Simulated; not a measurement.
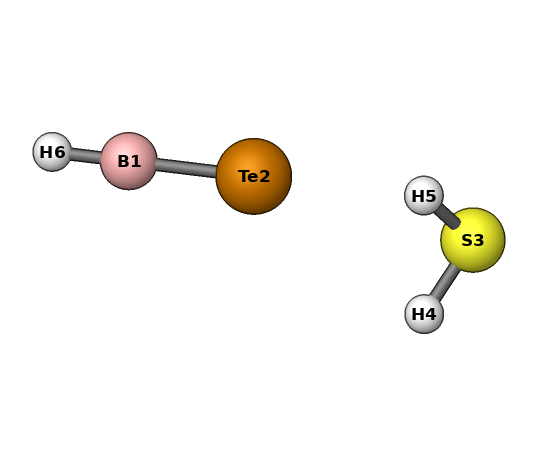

The questions are on Mulliken charges. The geometry was computed by an optimisation with PBE0-D4/def2-TZVP. No frequency run is at hand to confirm it as a minimum. Level of theory: RKS PBE0-D4/def2-TZVP, core potentials on Te.

Give the Mulliken charges atom by atom.

```csv
atom,value (e)
B1,−0.12
Te2,0.00
S3,−0.34
H4,0.18
H5,0.18
H6,0.10
```

Mulliken values depend strongly on the basis set and can even reverse the polarity of a bond.

The PBE0-D4/def2-TZVP run behind this (6 atoms in its input) took 18 s of wall time on 2 threads of Arm Neoverse V2. The host was shared, and the program was a development build.
